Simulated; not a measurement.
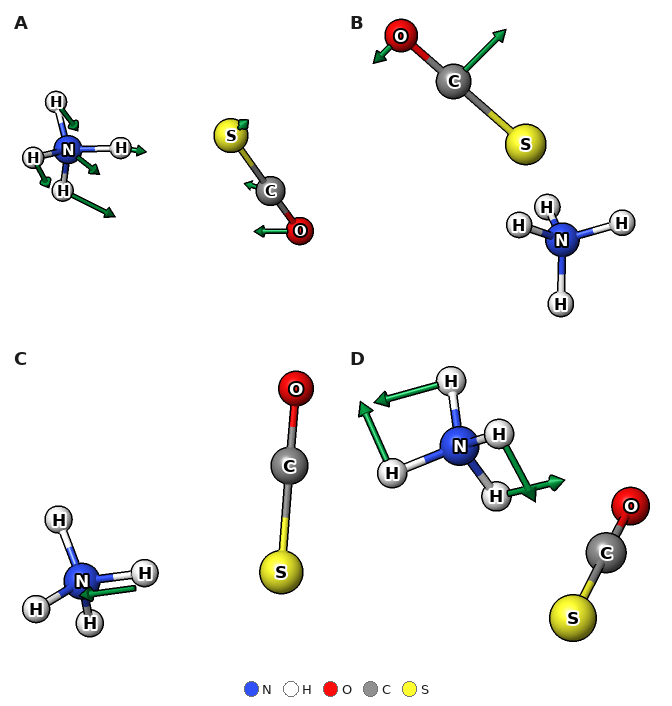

4 normal modes of one molecule or complex, as arrows. The species has charge +1 and is a spin singlet. Harmonic vibrations computed with RKS PBE0-D4/def2-TZVP at a stationary point of the same level.

Match the panels to the wavenumbers 51 cm⁻¹, 525 cm⁻¹, 1715 cm⁻¹, 3046 cm⁻¹.

A: 51 cm⁻¹
B: 525 cm⁻¹
C: 3046 cm⁻¹, N–H stretching
D: 1715 cm⁻¹, H–N–H bending

Cost: the PBE0-D4/def2-TZVP vibrational analysis behind this (8 atoms in its input) took 41 s of wall time on 4 threads of Intel Xeon Platinum 8488C. The host was shared with other jobs. The program was a development build.
